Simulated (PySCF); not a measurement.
Input file:

```
{"job": {"kind": "nmr", "xc": "PBE0", "basis": "pcSseg-1"}, "charge": 0, "multiplicity": 1}
C      0.102874    -1.455910     1.525655
C      0.134769    -0.452822     0.653927
C     -0.945970     0.588242     0.637006
B     -2.104293     0.147486    -0.386892
O     -2.486513    -1.151079    -0.514951
O     -2.720687     1.081841    -1.135403
Si     1.444420    -0.327177    -0.703378
C      2.492445     1.234428    -0.427460
H      0.845169    -2.236854     1.520960
H     -0.652292    -1.529160     2.296973
H     -0.546492     1.560703     0.354510
H     -1.382382     0.691917     1.634472
H     -1.997895    -1.770896     0.029015
H     -3.403246     0.735805    -1.712316
H      2.294669    -1.525781    -0.648736
H      0.781709    -0.254451    -2.014293
H      1.887746     2.135388    -0.486553
H      2.972530     1.222237     0.547508
H      3.273636     1.315333    -1.177507
```

Launched as:

```sh
OMP_NUM_THREADS=1 python probes_run.py task.json out
```

Geometry: GFN2-xTB.

Theory: PBE0/pcSseg-1, SCF density, gas phase, non-relativistic (PySCF 2.14.0).

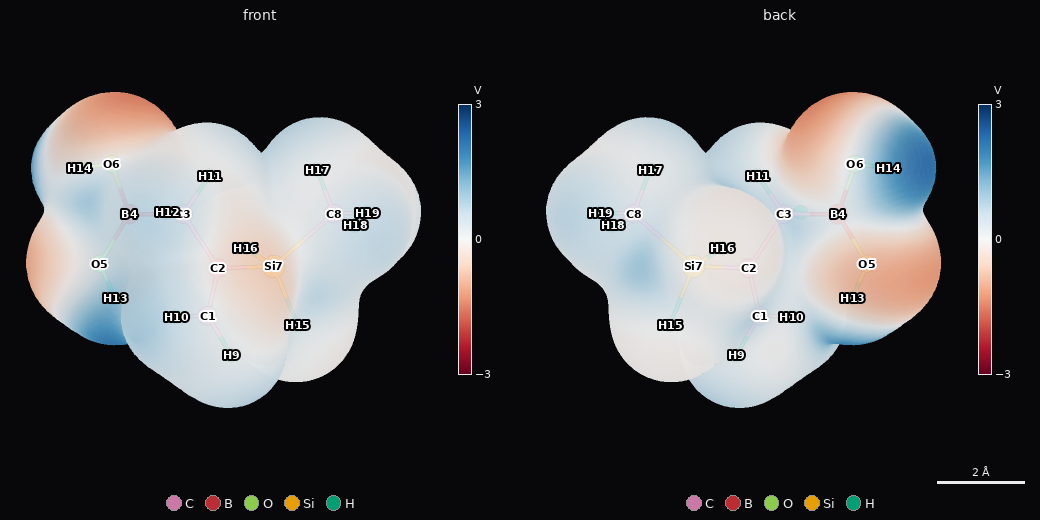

C4H11BO2Si. The electrostatic potential painted on the density surface at 0.002 e/bohr³, seen from the front and from behind; red is negative and blue positive.

Describe the electrostatic potential map.

The most negative region (about −1.4 V, or −32 kcal/mol for a unit charge) lies over O6, the most positive (about +2.2 V, or +51 kcal/mol for a unit charge) over H14. O6 is a likely acceptor of a hydrogen bond.

How polar is the molecule by this calculation?

Its dipole moment is 0.72 D.

Timing: the PBE0/pcSseg-1 NMR shielding run behind this (19 atoms in its input) needed 74 s on one thread of Arm Neoverse N1, with a peak memory of 0.88 GiB. The host was shared with other jobs.
